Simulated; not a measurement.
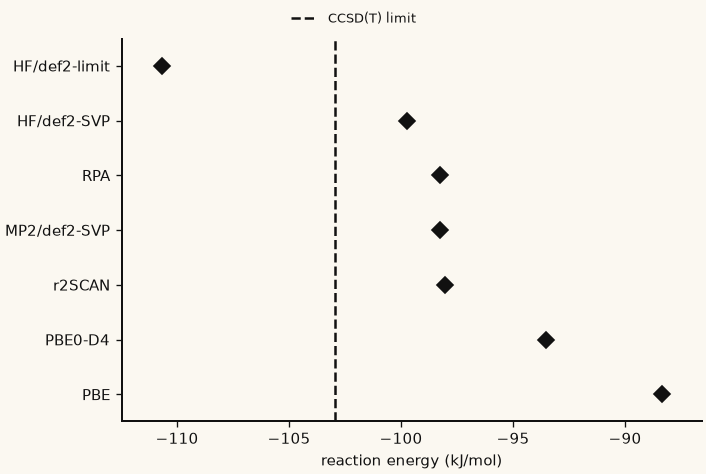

Electronic reaction energy of CH₆AlNS ([CH3][Al]([NH2])[SH]) + C₂H₈N₂ (CNCN) → AlN₂H₅S ([NH2][Al]([NH2])[SH]) + C₃H₉N (CCNC) (SMILES in brackets) at several levels (functionals in def2-TZVPP unless a basis is named), isolated molecules at PBE0-D4 triple-zeta geometries, minima by their frequencies, no zero-point or thermal terms. The line is frozen-core CCSD(T) at the basis limit (MP2 extrapolated from triple and quadruple zeta, plus CCSD(T) less MP2 in a smaller set). RPA holds a correlation term that converges slowly with the basis, so part of the distance to the limit is basis error. No dispersion term is added to r2SCAN and PBE. The distance of HF/def2-SVP and MP2/def2-SVP to the limit includes basis error.

**What do zero-point energy and temperature add?**

Zero-point change −0.2 kJ/mol; at 298.15 K and 1 bar the CCSD(T) limit plus thermal terms gives an enthalpy of reaction of −102.7 and a free energy of −100.8 kJ/mol (harmonic PBE0-D4 modes, ideal gas).

**Give the values.**

```tsv
level	kJ/mol	less CCSD(T) limit
HF/def2-limit	−110.7	−7.7
HF/def2-SVP	−99.8	3.2
RPA	−98.2	4.7
MP2/def2-SVP	−98.2	4.7
r2SCAN	−98.0	4.9
PBE0-D4	−93.5	9.4
PBE	−88.4	14.6
CCSD(T) limit	−103.0	0.0
```

Caveats: one conformer of each flexible molecule.
